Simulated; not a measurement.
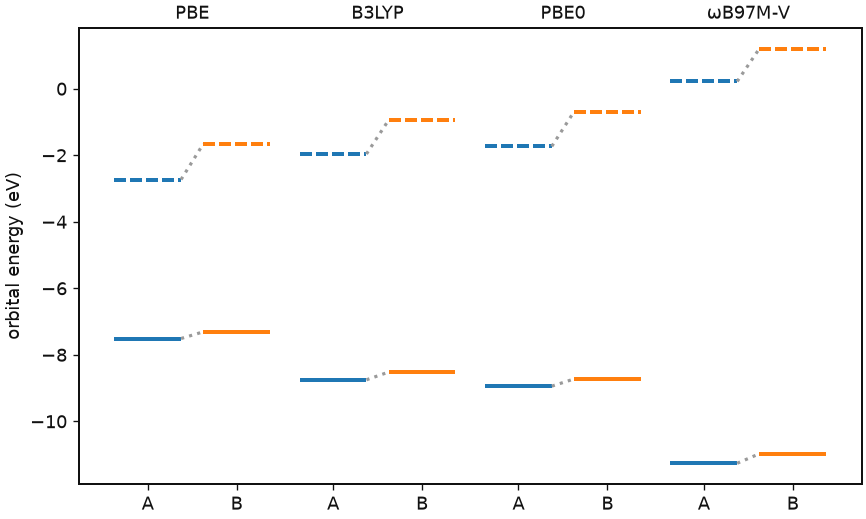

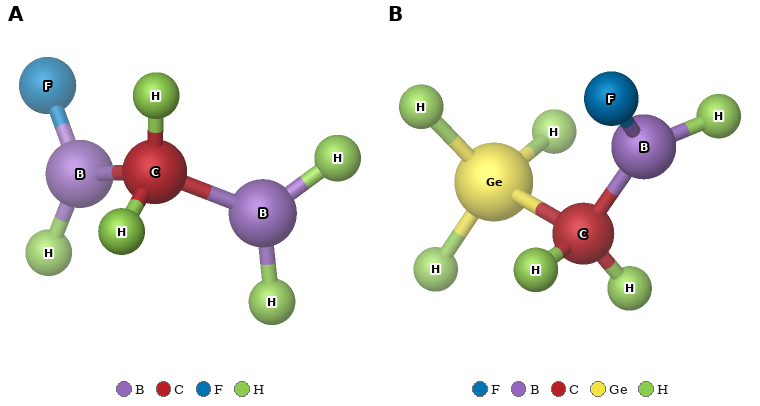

One change: A, CH₅B₂F (SMILES BCBF), becomes B, CH₆BFGe (SMILES FB[CH2][GeH3]). BH₂ on C is replaced by GeH₃. HOMO (solid) and LUMO (dashed) computed in def2-TZVPP at PBE0-D4/def2-TZVP geometries, both minima by their frequencies, gas phase. Empty levels above zero depend strongly on the basis.

**What does the change do to HOMO and LUMO?**

PBE: the HOMO rises by 0.20 eV, the LUMO rises by 1.07 eV, and the separation goes from 4.78 to 5.65 eV. B3LYP: the HOMO rises by 0.23 eV, the LUMO rises by 1.02 eV, and the separation goes from 6.79 to 7.58 eV. PBE0: the HOMO rises by 0.22 eV, the LUMO rises by 1.04 eV, and the separation goes from 7.21 to 8.04 eV. ωB97M-V: the HOMO rises by 0.29 eV, the LUMO rises by 0.99 eV, and the separation goes from 11.48 to 12.18 eV.

**Do the functionals agree on the effect?**

They agree on the direction for both levels; the HOMO shift lies between 0.20 and 0.29 eV and the LUMO shift between 0.99 and 1.07 eV, while the separations themselves differ by up to 6.7 eV between functionals.

Known limits of this run: one conformer of each flexible molecule.
